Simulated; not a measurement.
# Electron bands of tetragonal ZnSe monolayer

Tetragonal ZnSe monolayer, a = 4.024 Å in the plane. The plot shows bands calculated with the PBE functional (a plane-wave cutoff of 420 eV and 12 × 12 × 1 k-points). Zero is the top of the valence band.

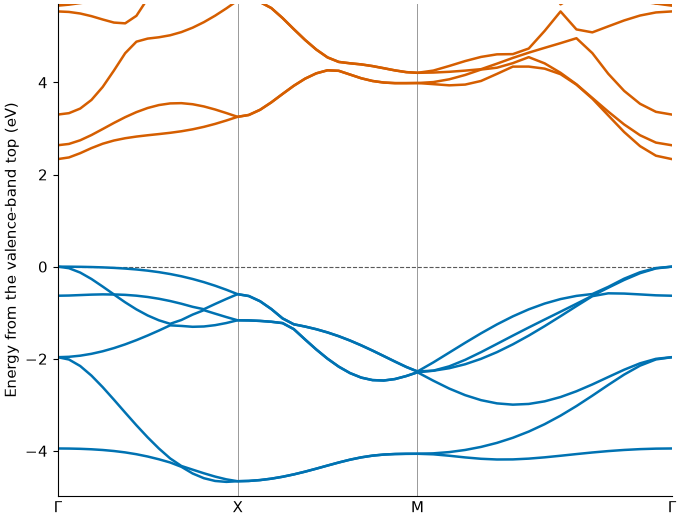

**Where on the path does the valence band peak?** At Γ.

**Where does the lowest empty state lie?** At Γ.

**Is the gap on this path direct, and how large is it?** Direct, 2.33 eV.

Gaps from PBE tend to fall short of measured ones, often by a third or more. The run leaves out spin–orbit coupling, which splits some of these bands by up to a few tenths of an eV.

Cost of the run (SCF, bands and DOS, PBE-D3(BJ), ZnSe, 4 atoms, k-mesh 12×12×1, cutoff 420 eV): 39 s of wall time on 2 threads of Arm Neoverse V1, shared host.
